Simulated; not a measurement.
Input

```
crystal:
  periodic: [false, false, false]
  atoms:
    - {symbol: H, position_ang: [1.890397, -1.571464, -0.741376]}
    - {symbol: C, position_ang: [1.537771, -1.171947, 0.211474]}
    - {symbol: Ga, position_ang: [-0.383242, -0.690466, 0.158735]}
    - {symbol: C, position_ang: [-1.116370, 0.593974, 1.476927]}
    - {symbol: C, position_ang: [-0.159232, 0.996263, -1.722209]}
    - {symbol: H, position_ang: [-1.381626, -1.584430, -0.687361]}
    - {symbol: H, position_ang: [1.686906, -1.951550, 0.966344]}
    - {symbol: H, position_ang: [2.164616, -0.322558, 0.491927]}
    - {symbol: H, position_ang: [-2.043861, 1.055724, 1.132718]}
    - {symbol: H, position_ang: [-1.344657, 0.058001, 2.404542]}
    - {symbol: H, position_ang: [-0.400100, 1.381076, 1.722836]}
    - {symbol: H, position_ang: [-1.211665, 1.241836, -1.770518]}
    - {symbol: H, position_ang: [0.248624, 0.299335, -2.442091]}
    - {symbol: H, position_ang: [0.512441, 1.666207, -1.201845]}
basis:
  gaussian: {orbitals: def2-TZVPP}
magnetization: {spin_polarized: true, initial_magnetization: 1}
hamiltonian: {xc: pbe0, dispersion: d4}
output: {orbitals: {seedname: orbitals}}
```

Command:

```sh
dft run in.yaml --threads 4 --pin off --events-out ev --progress --plain --max-ram 46080MiB --backend cpu
```

The reactant side of a reaction path; geometry: PBE0-D4/def2-TZVP.

All numbers below come from UKS PBE0-D4/def2-TZVPP.

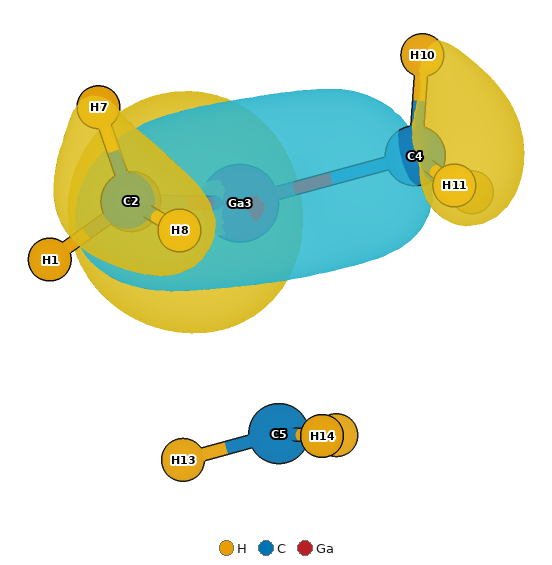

C2H7Ga···CH3 (doublet). The HOMO−1 (α) at ±0.1 Å⁻³ᐟ² (yellow and cyan are the two phases), seen at an oblique angle.

What is the character of this orbital?

Answer. It lies mainly on H6 (about 35 %), Ga3 (about 30 %), C4 (about 15 %) and C2 (about 15 %). Its energy is −7.56 eV.

Cost: the PBE0-D4/def2-TZVPP run behind this (14 atoms in its input) needed 6.5 s (wall time) on 4 threads of AMD EPYC 7R13. The host was shared, so the time is rough. The program was a development build.
